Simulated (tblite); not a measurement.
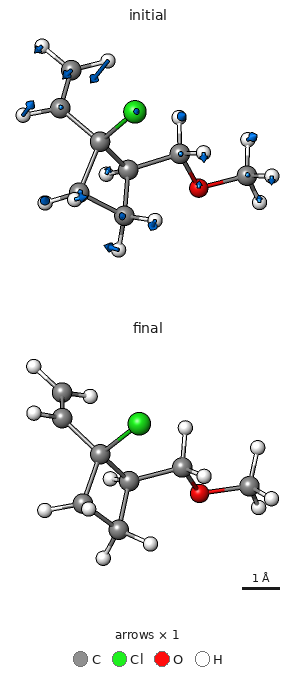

The structure of C8H13ClO before (top) and after (bottom) a relaxation, at one scale. The blue arrows give the displacements, at their true length.

The picture is a ball-and-stick view, seen at a tilt.

Level of theory: tblite 0.8.0, GFN2-xTB geometry optimisation, gas phase. 

Question: Summarise the run.

Answer: The largest move after the best rigid fit is that of an H atom, 1.06 Å. Largest moves by element: H 1.06 Å, C 0.44 Å, O 0.22 Å, Cl 0.20 Å. Some distances before and after: C–C 1.524 → 1.489 Å, C–C 1.576 → 1.542 Å, C–O 1.430 → 1.410 Å, C–H 1.096 → 1.076 Å. Among the angles between lasting bonds that change: C–C–C 113.3° → 119.7°, Cl–C–C 118.5° → 112.7°, C–C–C 111.7° → 117.4°. Among other motions, torsion angles change about C–C by about 30°. Over 121 geometry steps the energy falls by 0.353 eV.

Cost: the GFN2-xTB geometry optimisation behind this (23 atoms in its input) took 0.97 s of wall time on one thread of Arm Neoverse V2, with a peak memory of 0.18 GiB. The host was shared with other jobs.
